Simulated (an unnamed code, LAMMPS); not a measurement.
# A frame of glassy nearly rigid 56P2O5-19MgO-19BaO-6Cr2O3 (mol %) from 1800 K, run at 300 K (80 atoms): a short ab initio trajectory, part 2 of 3

Wanted: a short trajectory of a frame of glassy nearly rigid 56P2O5-19MgO-19BaO-6Cr2O3 (mol %) from 1800 K, run at 300 K (80 atoms) with its pair distributions.

unnamed code; Kohn-Sham DFT, PBE, PAW (set soft_2), plane waves.

The cell: 18 P, 3 Mg, 3 Ba, 2 Cr and 54 O. The network of bonds at the start is that of the classical potential that made the cell. The cell was made at 1800 K but the dynamics is set to 300 K: the trajectory isn't one at 1800 K. Without a Hubbard term or exact exchange, open shells on Cr are likely too delocalised. The Brillouin zone is sampled at Γ only, in a cell whose shortest periodic width is 11 Å.

So far. Step 3 (Single point at the start): The r.m.s. force component of 2.1 eV/Å and the pressure of 0.43 GPa set the starting point.

## (4) Dynamics started at 300 K

A Langevin thermostat couples each atom to a heat bath, at the price of damped dynamics. The time step is 1.0 fs.

Contents of input.yaml:

```yaml
crystal:
  lattice:
    - [10.56752, 0.0, 0.0]
    - [0.0, 10.56752, 0.0]
    - [0.0, 0.0, 10.56752]
  atoms:
    [... the 80 atom lines of step 3 ...]
magnetization:
  spin_polarized: true
kpoints:
  mp_grid: { grid: [1, 1, 1] }
hamiltonian:
  xc: pbe
scf:
  occupations: { method: gaussian, width: 0.05 }
  lower_state_search: "off"
output:
  forces: true
  stress: true
md:
  timestep: 1.0
  n_steps: 130
  ensemble: nvt_langevin
  temperature: 300
  initial_velocities: maxwell_boltzmann
  seed: 6161
```

The run is started by

```console
$ dft run input.yaml --threads 8 --pin off --max-ram 15872MiB --backend cpu --events-out ev --progress --plain --runs-dir out
```

Numbers of over 12 decimals in the logs are rounded to 6 here.

Log:

```text
Warning: md: disabling space-group detection — thermal motion breaks the input geometry's symmetry, so no spatial operation reduces the k-mesh or symmetrises the density; time reversal is kept, so that k and −k are solved as one point where they differ and the mesh holds both, and exact exchange and, on two spinor components, a DFT+U term hold to it where the run has them: [...]
Warning: output.stress: scf.convergence.dr2_threshold = 1e-7 eV (the SCF's general default) is looser than the 8e-9 eV advised for a printed stress (1e-10 eV for each atom of the cell: 80). What an SCF threshold leaves in a stress goes as its square root, and in the free energy as the threshold itself, and one threshold admits the most on a small cell: [...]
[...]
Crystal: 80 atoms, lattice volume = 1180.101 Å³
Basis set: ecut = 420 eV, 22983 PW (Γ), exchange–correlation on 144×144×144 points (8 copies of the dense FFT grid, shifted against one another)
Bands: 334, of which v1, the nominal top of the filled ones, is band 251 counted from 1 (250 counted from 0)
Symmetry: 1 space group operations
k-points: 1
[...]
Starting moments: Σ|m| = 6 μB on 2 of 80 sites
[...]
SCF iter   1: F=—  HF=-74698.095604 eV  |F-HF|=—  |Δ(HF+E_count)|=         —  Δρ=8.24e-2 (↑8.24e-2 ↓7.60e-2)  dr2=6.37e2  dr2_m=6.63e-1  M=0.496 μB ∫|m|=5.739 μB  β_m=0.30  ethr=3.10e-3  ⟨swp⟩=13.0  Hψ=4638  notcnv=0  defer=74
[...]
SCF iter  36: F=-74639.284436 eV  HF=-74639.284436 eV  |F-HF|=6.05e-9  |Δ(HF+E_count)|=   1.23e-8  Δρ=7.81e-7 (↑7.81e-7 ↓7.77e-7)  dr2=1.58e-8  dr2_m=2.86e-9  M=-0.004 μB ∫|m|=7.311 μB  ethr=1.99e-11  ⟨swp⟩=4.0  Hψ=1550  notcnv=0
SCF 1 converged in 36 iterations: F = -74639.284436 eV  dr2 = 1.58e-8
[...]
md step     0: t =     0.00 fs  T =   296.3 K  F+E_penalty+E_count = -74639.28443645 eV  E_kin = 3.063462 eV  P_inst = 0.7050 GPa  (36 SCF iters)
[... from here on, the SCF cycles and remarks between the steps are left out ...]
md step     1: t =     1.00 fs  T =   313.0 K  F+E_penalty+E_count = -74639.50653275 eV  E_kin = 3.236300 eV  P_inst = 0.7404 GPa  (16 SCF iters)
md step     2: t =     2.00 fs  T =   371.7 K  F+E_penalty+E_count = -74640.06191605 eV  E_kin = 3.843756 eV  P_inst = 0.6542 GPa  (14 SCF iters)
md step     3: t =     3.00 fs  T =   446.6 K  F+E_penalty+E_count = -74640.84763402 eV  E_kin = 4.617709 eV  P_inst = 0.4664 GPa  (15 SCF iters)
md step     4: t =     4.00 fs  T =   539.3 K  F+E_penalty+E_count = -74641.76477739 eV  E_kin = 5.576871 eV  P_inst = 0.2163 GPa  (17 SCF iters)
md step     5: t =     5.00 fs  T =   625.5 K  F+E_penalty+E_count = -74642.70501723 eV  E_kin = 6.468397 eV  P_inst = -0.0724 GPa  (15 SCF iters)
md step     6: t =     6.00 fs  T =   717.5 K  F+E_penalty+E_count = -74643.59468731 eV  E_kin = 7.419533 eV  P_inst = -0.3559 GPa  (19 SCF iters)
md step     7: t =     7.00 fs  T =   774.2 K  F+E_penalty+E_count = -74644.38074157 eV  E_kin = 8.005872 eV  P_inst = -0.6585 GPa  (17 SCF iters)
md step     8: t =     8.00 fs  T =   833.4 K  F+E_penalty+E_count = -74645.04498519 eV  E_kin = 8.617992 eV  P_inst = -0.9417 GPa  (15 SCF iters)
md step     9: t =     9.00 fs  T =   863.8 K  F+E_penalty+E_count = -74645.58394386 eV  E_kin = 8.932748 eV  P_inst = -1.2301 GPa  (19 SCF iters)
md step    10: t =    10.00 fs  T =   885.9 K  F+E_penalty+E_count = -74645.99344264 eV  E_kin = 9.161380 eV  P_inst = -1.4948 GPa  (20 SCF iters)
md step    11: t =    11.00 fs  T =   899.0 K  F+E_penalty+E_count = -74646.28248860 eV  E_kin = 9.296410 eV  P_inst = -1.7247 GPa  (11 SCF iters)
md step    12: t =    12.00 fs  T =   910.6 K  F+E_penalty+E_count = -74646.48095313 eV  E_kin = 9.416621 eV  P_inst = -1.9384 GPa  (11 SCF iters)
md step    13: t =    13.00 fs  T =   917.4 K  F+E_penalty+E_count = -74646.62785744 eV  E_kin = 9.486765 eV  P_inst = -2.1641 GPa  (11 SCF iters)
md step    14: t =    14.00 fs  T =   921.6 K  F+E_penalty+E_count = -74646.77145557 eV  E_kin = 9.529843 eV  P_inst = -2.4088 GPa  (11 SCF iters)
md step    15: t =    15.00 fs  T =   914.7 K  F+E_penalty+E_count = -74646.96339008 eV  E_kin = 9.458239 eV  P_inst = -2.7031 GPa  (10 SCF iters)
md step    16: t =    16.00 fs  T =   931.6 K  F+E_penalty+E_count = -74647.22742102 eV  E_kin = 9.633640 eV  P_inst = -3.0211 GPa  (11 SCF iters)
md step    17: t =    17.00 fs  T =   943.4 K  F+E_penalty+E_count = -74647.57363554 eV  E_kin = 9.755843 eV  P_inst = -3.3792 GPa  (11 SCF iters)
md step    18: t =    18.00 fs  T =   978.1 K  F+E_penalty+E_count = -74647.98167763 eV  E_kin = 10.114265 eV  P_inst = -3.7486 GPa  (11 SCF iters)
md step    19: t =    19.00 fs  T =   992.5 K  F+E_penalty+E_count = -74648.39978071 eV  E_kin = 10.262883 eV  P_inst = -4.1408 GPa  (11 SCF iters)
md step    20: t =    20.00 fs  T =  1011.7 K  F+E_penalty+E_count = -74648.78291325 eV  E_kin = 10.462092 eV  P_inst = -4.4931 GPa  (11 SCF iters)
md step    21: t =    21.00 fs  T =  1021.4 K  F+E_penalty+E_count = -74649.08735296 eV  E_kin = 10.562497 eV  P_inst = -4.7970 GPa  (11 SCF iters)
md step    22: t =    22.00 fs  T =  1022.6 K  F+E_penalty+E_count = -74649.28529248 eV  E_kin = 10.574862 eV  P_inst = -5.0354 GPa  (10 SCF iters)
md step    23: t =    23.00 fs  T =  1025.0 K  F+E_penalty+E_count = -74649.36072490 eV  E_kin = 10.599476 eV  P_inst = -5.1927 GPa  (10 SCF iters)
[...]
md step   123: t =   123.00 fs  T =   573.4 K  F+E_penalty+E_count = -74655.77202690 eV  E_kin = 5.929480 eV  P_inst = -0.5811 GPa  (16 SCF iters)
md step   124: t =   124.00 fs  T =   568.8 K  F+E_penalty+E_count = -74655.80460255 eV  E_kin = 5.881592 eV  P_inst = -0.4738 GPa  (16 SCF iters)
md step   125: t =   125.00 fs  T =   573.1 K  F+E_penalty+E_count = -74655.86778065 eV  E_kin = 5.925875 eV  P_inst = -0.3947 GPa  (15 SCF iters)
md step   126: t =   126.00 fs  T =   587.2 K  F+E_penalty+E_count = -74655.98169821 eV  E_kin = 6.072479 eV  P_inst = -0.3512 GPa  (13 SCF iters)
md step   127: t =   127.00 fs  T =   603.2 K  F+E_penalty+E_count = -74656.12905561 eV  E_kin = 6.237563 eV  P_inst = -0.3448 GPa  (17 SCF iters)
md step   128: t =   128.00 fs  T =   622.0 K  F+E_penalty+E_count = -74656.27924519 eV  E_kin = 6.431734 eV  P_inst = -0.3714 GPa  (17 SCF iters)
md step   129: t =   129.00 fs  T =   640.3 K  F+E_penalty+E_count = -74656.41053544 eV  E_kin = 6.620791 eV  P_inst = -0.4330 GPa  (15 SCF iters)
md step   130: t =   130.00 fs  T =   645.9 K  F+E_penalty+E_count = -74656.49489336 eV  E_kin = 6.679402 eV  P_inst = -0.5193 GPa  (16 SCF iters)
SCF converged after 16 iterations
Magnetization: 0.2264 μB (251.1132 up, 250.8868 down)
Absolute magnetization: 6.4727 μB (∫|ρ↑−ρ↓|, with the PAW one-centre terms)
[...]
Per-site moments (μB) at R_I (Å): [(0.00201652, 0.612474), (0.000746323, 0.608570), (1.688814591201508e-5, 0.602296), (3.4644843286903126e-5, 0.617088), (-0.00117647, 0.609125), [...]
Free energy (F): -74656.494893 eV
[...]
Internal energy: -74656.481320 eV  (E = F + TS)
E sigma→0 (E₀):  -74656.488107 eV
Entropy (-TS):   -0.013574 eV (-0.170 meV/atom)
Fermi energy:    4.164468 eV
[...]
--- Forces (eV/Å), atoms counted from 1 ---
  atom   1  P     -1.31750246    -0.16320470     0.82640296
  atom   2  P     -1.85700894    -2.66545212    -0.43634517
  atom   3  P     -0.31895149    -1.14208387     0.31545336
  atom   4  P     -0.83693344    -0.18448237     0.36982891
  atom   5  P     -1.85984490    -0.06707472    -0.67581746
  atom   6  P      2.30404046    -0.29368144     1.88569716
  atom   7  P      2.13194358     0.90899467    -1.69177028
  atom   8  P      1.23042517     0.50159732     0.14400921
  atom   9  P      2.46854783    -0.24322562     2.48639795
  atom  10  P      0.25913517     0.18244489    -2.15304584
  atom  11  P     -0.20143025    -0.29117225    -2.41476765
  atom  12  P     -0.83154142    -0.80425695     0.12126416
  atom  13  P     -0.44453037     1.39776577     0.18942331
  atom  14  P      0.81194083    -0.20790441     2.39703068
[...]
atom  79  O      0.67884198    -0.42220565     1.12312757
  atom  80  O     -0.45823645     0.96967132    -0.36666773
  max |Σ_I F_I| component: 2.49e-5 eV/Å
--- Stress (GPa, compression-positive) ---
       -1.937883      -0.991786       0.355426
       -0.991785       0.157868       0.840465
        0.355425       0.840463      -1.591451
  P = ⅓ Tr σ = -1.1238 GPa (-11.238 kbar)
--- MD trajectory: 130 steps, t = 0.0 → 130.0 fs ---
  final state: T = 645.9 K   F+E_penalty+E_count = -74656.49489336 eV   E_kin = 6.679402 eV
```

The job ended after 48 min (8 threads of Arm Neoverse N1, shared host; peak memory 2.5 GiB; 6.1 h of CPU time).

The program notes that the SCF threshold is loose for the stress and it switched symmetry off.

Rows from the run:

```csv
time (fs),T (K),potential (meV/atom)
0.0,296,0.0
9.0,864,-78.7
17.0,943,-103.6
26.0,976,-120.5
35.0,838,-117.0
43.0,931,-141.8
52.0,898,-159.0
61.0,853,-171.3
69.0,785,-172.3
78.0,698,-173.4
87.0,710,-181.4
95.0,738,-191.6
104.0,730,-205.0
113.0,592,-197.1
121.0,576,-205.4
130.0,646,-215.1
```

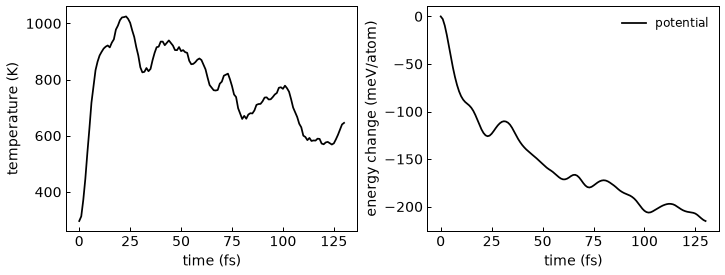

Temperature and energies against time.

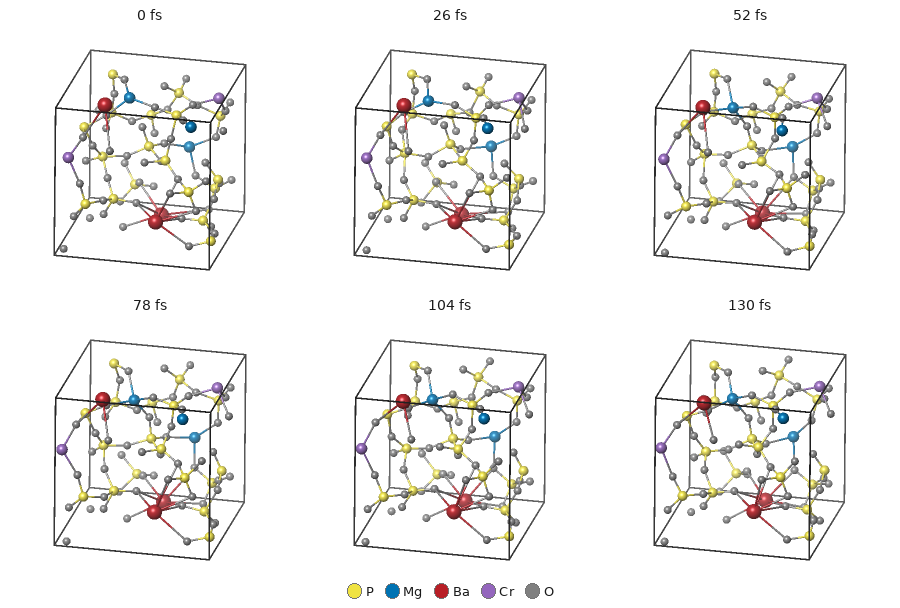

6 frames of the run. Bonds to atoms that aren't drawn are left out.

Mean square displacement from the first frame to the last: P 0.18 Å², Mg 0.63 Å², Ba 0.19 Å², Cr 0.13 Å², O 0.30 Å².

Table of mean square displacement by time lag:

```
time lag (fs)  Ba (Å²)  Cr (Å²)  Mg (Å²)   O (Å²)   P (Å²)
          1.0   1.8e-5   2.6e-5   1.3e-4   1.1e-4   6.8e-5
          9.0  0.00149  0.00213   0.0111  0.00852  0.00505
         17.0  0.00544  0.00739   0.0394   0.0259   0.0145
         25.0   0.0120   0.0151   0.0830   0.0463   0.0243
         33.0   0.0211   0.0241    0.138   0.0677   0.0338
         41.0   0.0327   0.0336    0.200   0.0889   0.0426
         49.0   0.0466   0.0430    0.263    0.108   0.0502
         57.0   0.0625   0.0525    0.318    0.125   0.0586
         65.0   0.0799   0.0616    0.363    0.142   0.0701
```

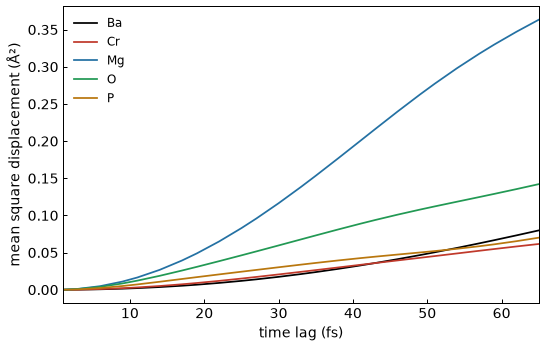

Mean square displacement against time lag.

Over the second half of 130 fs the temperature averages 687 K, falling from about 762 to 591 K (means over the first and last quarter of that half). From first frame to last Mg has the largest mean square displacement, 0.63 Å² at the end; the farthest move is 1.24 Å. The mean temperature of 687 K lies well off the 300 K of the input, so the thermostat hasn't yet brought the run to equilibrium. The count of bonds goes from 116 in the first frame to 116 in the last, by one set of cutoffs: 5 pairs passed out of them and 5 came within. The run spans 0.13 ps, too short for its means to be equilibrium values.

## (5) Structure statistics late in the run

The g(r) is a mean over the second half; what follows it is taken at the last frame.

Bonds before and after, by the cutoffs listed below:

| pair | bonds before | bonds after | mean before (Å) | mean after (Å) | spread before (Å) | spread after (Å) |
| --- | --- | --- | --- | --- | --- | --- |
| O-P | 73 | 72 | 1.565 | 1.570 | 0.094 | 0.076 |
| O-Ba | 21 | 21 | 3.009 | 2.943 | 0.227 | 0.250 |
| O-Mg | 11 | 12 | 2.082 | 2.035 | 0.183 | 0.112 |
| O-Cr | 11 | 11 | 2.153 | 2.033 | 0.247 | 0.119 |

Density 2.83 g/cm³, 14.75 Å³ an atom.

Mean of 15 frames. g(r), total and by pair (bins of 0.2 Å):

| r (Å) | total | O-O | O-P | O-Ba | O-Mg | O-Cr | P-P |
| --- | --- | --- | --- | --- | --- | --- | --- |
| 1.40 | 0.89 | 0.00 | 2.92 | 0.00 | 0.00 | 0.00 | 0.00 |
| 1.60 | 3.15 | 0.00 | 10.38 | 0.00 | 0.00 | 0.00 | 0.00 |
| 1.80 | 0.37 | 0.00 | 0.82 | 0.00 | 1.13 | 1.95 | 0.00 |
| 2.00 | 0.44 | 0.00 | 0.04 | 0.00 | 5.03 | 5.12 | 0.00 |
| 2.20 | 0.28 | 0.07 | 0.03 | 0.00 | 2.26 | 3.89 | 0.00 |
| 2.40 | 0.84 | 1.76 | 0.02 | 0.37 | 0.00 | 0.42 | 0.00 |
| 2.60 | 1.71 | 3.58 | 0.01 | 1.46 | 0.14 | 0.00 | 0.00 |
| 2.80 | 0.62 | 0.97 | 0.08 | 1.72 | 0.24 | 0.00 | 0.76 |
| 3.00 | 0.78 | 0.87 | 0.28 | 1.78 | 0.31 | 0.25 | 2.92 |
| 3.20 | 0.81 | 0.78 | 0.44 | 1.42 | 0.81 | 0.25 | 1.69 |
| 3.40 | 0.86 | 0.77 | 0.97 | 0.60 | 1.02 | 0.37 | 0.26 |
| 3.60 | 1.04 | 0.88 | 1.29 | 1.29 | 1.27 | 0.71 | 0.07 |
| 3.80 | 1.06 | 0.72 | 1.65 | 0.43 | 1.13 | 1.49 | 0.42 |
| 4.00 | 1.06 | 0.73 | 1.59 | 1.06 | 1.24 | 1.04 | 0.44 |
| 4.20 | 1.02 | 0.78 | 1.35 | 0.90 | 0.98 | 1.56 | 0.66 |
| 4.40 | 1.14 | 0.93 | 1.11 | 1.26 | 1.83 | 2.16 | 1.37 |
| 4.60 | 1.09 | 1.17 | 0.96 | 1.27 | 1.01 | 1.56 | 1.39 |
| 4.80 | 1.14 | 1.36 | 0.80 | 0.98 | 1.00 | 1.06 | 1.45 |
| 5.00 | 0.95 | 1.18 | 0.69 | 0.98 | 0.85 | 0.21 | 1.54 |
| 5.20 | 0.97 | 1.14 | 0.80 | 1.17 | 0.88 | 0.68 | 1.15 |

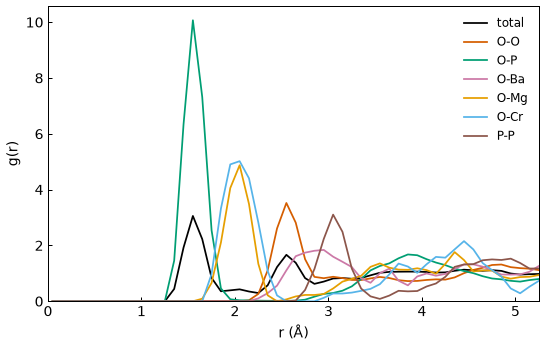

Pair distribution functions, lightly smoothed.

Bonds by pair of elements; cutoffs follow the first minimum of g(r), held within bounds set by covalent radii, and pairs that aren't listed don't count as bonded:

```csv
pair A-B,cutoff (Å),bonds,mean length (Å),spread (Å),shortest (Å),B about A,A about B
O-P,2.11,72,1.57,0.076,1.44,1.33,4
O-Ba,3.43,21,2.94,0.25,2.49,0.389,7
O-Mg,2.48,12,2.04,0.112,1.89,0.222,4
O-Cr,2.73,11,2.03,0.119,1.83,0.204,5.5
```

How many atoms have how many bonded neighbours:

| element | mean | 1 | 2 | 3 | 4 | 5 | 6 | 7 | 8 |
| --- | --- | --- | --- | --- | --- | --- | --- | --- | --- |
| Ba | 7 | 0 | 0 | 0 | 0 | 0 | 1 | 1 | 1 |
| Cr | 5.5 | 0 | 0 | 0 | 0 | 1 | 1 | 0 | 0 |
| Mg | 4 | 0 | 0 | 0 | 3 | 0 | 0 | 0 | 0 |
| O | 2.15 | 4 | 38 | 12 | 0 | 0 | 0 | 0 | 0 |
| P | 4 | 0 | 0 | 0 | 18 | 0 | 0 | 0 | 0 |

Bond angles, per cent of each kind in bins of 5°:

| angle (°) | O-P-O | O-Ba-O | O-Cr-O | Ba-O-P | P-O-P |
| --- | --- | --- | --- | --- | --- |
| 40–45 | 0.0 | 1.6 | 0.0 | 0.0 | 0.0 |
| 45–50 | 0.0 | 6.2 | 0.0 | 0.0 | 0.0 |
| 50–55 | 0.0 | 4.7 | 0.0 | 0.0 | 0.0 |
| 55–60 | 0.0 | 3.1 | 0.0 | 0.0 | 0.0 |
| 60–65 | 0.0 | 3.1 | 0.0 | 0.0 | 0.0 |
| 65–70 | 0.0 | 7.8 | 0.0 | 4.5 | 0.0 |
| 70–75 | 0.0 | 4.7 | 0.0 | 0.0 | 0.0 |
| 75–80 | 0.0 | 12.5 | 4.0 | 0.0 | 0.0 |
| 80–85 | 0.0 | 4.7 | 20.0 | 4.5 | 0.0 |
| 85–90 | 0.9 | 0.0 | 20.0 | 0.0 | 0.0 |
| 90–95 | 4.6 | 4.7 | 8.0 | 4.5 | 0.0 |
| 95–100 | 8.3 | 3.1 | 8.0 | 18.2 | 0.0 |
| 100–105 | 16.7 | 6.2 | 12.0 | 9.1 | 0.0 |
| 105–110 | 29.6 | 4.7 | 4.0 | 4.5 | 0.0 |
| 110–115 | 17.6 | 6.2 | 0.0 | 4.5 | 0.0 |
| 115–120 | 9.3 | 1.6 | 0.0 | 0.0 | 0.0 |
| 120–125 | 9.3 | 1.6 | 4.0 | 4.5 | 16.7 |
| 125–130 | 3.7 | 4.7 | 0.0 | 22.7 | 0.0 |
| 130–135 | 0.0 | 3.1 | 0.0 | 13.6 | 16.7 |
| 135–140 | 0.0 | 1.6 | 0.0 | 0.0 | 16.7 |
| 140–145 | 0.0 | 3.1 | 0.0 | 0.0 | 22.2 |
| 145–150 | 0.0 | 3.1 | 8.0 | 0.0 | 5.6 |
| 150–155 | 0.0 | 4.7 | 0.0 | 4.5 | 11.1 |
| 155–160 | 0.0 | 1.6 | 0.0 | 4.5 | 0.0 |
| 160–165 | 0.0 | 0.0 | 0.0 | 0.0 | 5.6 |
| 165–170 | 0.0 | 0.0 | 8.0 | 0.0 | 5.6 |
| 170–175 | 0.0 | 0.0 | 4.0 | 0.0 | 0.0 |
| 175–180 | 0.0 | 1.6 | 0.0 | 0.0 | 0.0 |

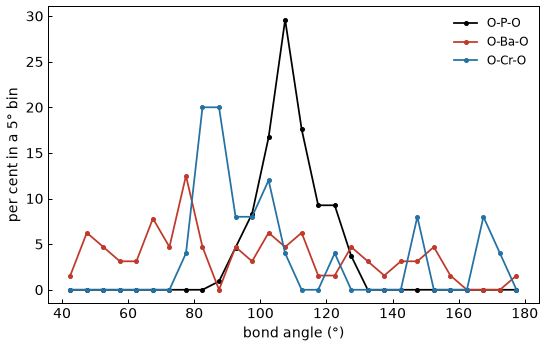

Distributions of the most common bond angles.

Bond angles (no mean is given where the spread exceeds 20°):

```csv
angle,count,mean (°),spread (°)
O-P-O,108,109,8.4
O-Ba-O,64,-,-
O-Cr-O,25,-,-
Ba-O-P,22,-,-
P-O-P,18,141,12.4
```

Oxygen atoms by the number of network formers (Si, P, Ge, B, Al, As, Ga) bound to them:

```
network formers bound to O  O atoms  per cent
                         0        0         0
                         1       36      66.7
                         2       18      33.3
```

Network units: each former by its oxygen neighbours and how many of them bridge to another former:

| former | O neighbours | bridging O | atoms |
| --- | --- | --- | --- |
| P | 4 | 1 | 5 |
| P | 4 | 2 | 9 |
| P | 4 | 3 | 3 |
| P | 4 | 4 | 1 |

Bond length by coordination (bonds to H left out):

```csv
element,coordination,atoms,mean bond length (Å)
Ba,6,1,2.85
Ba,7,1,2.96
Ba,8,1,2.99
Cr,5,1,2.06
Cr,6,1,2.01
O,1,4,1.46
O,2,38,1.80
O,3,12,2.19
```

Rings of the network by King's shortest-path rule, up to 12 atoms, one path for each pair of neighbours; H, halogens, alkali and alkaline-earth atoms are left out, and the last column divides by all other atoms, bonded or not:

| ring size (atoms) | rings | per network atom |
| --- | --- | --- |
| 8 | 1 | 0.014 |
| 10 | 2 | 0.027 |
| 12 | 2 | 0.027 |

Counting bonds as in the table, 50 % of Cr atoms have 5 and as many 6, all Mg atoms have 4 and 70 % of O atoms have 2 bonded neighbours. The O-P-O angle averages 109° with a spread of 8°. Counting bonds to P alone, not to Cr, 33 % of the oxygens join two of these atoms and 67 % one. The commonest P unit has 4 oxygens, 2 of them shared with other formers (9 of 18 atoms). Rings of 10 and 12 atoms are the most common (40 % each of those counted); sizes run from 8 to 12, where the search stops.

(Continued in part 3 of 3.)

[Logs are printed without paths, hosts, clocks, repeated set-up lines and the standing remarks that a program may print on its own settings, such as how far it seeks lower states.]

[Hosts, paths, dates, database ids (printed as entryN), source tags and the programs' standing remarks are cut or masked in the printed files.]
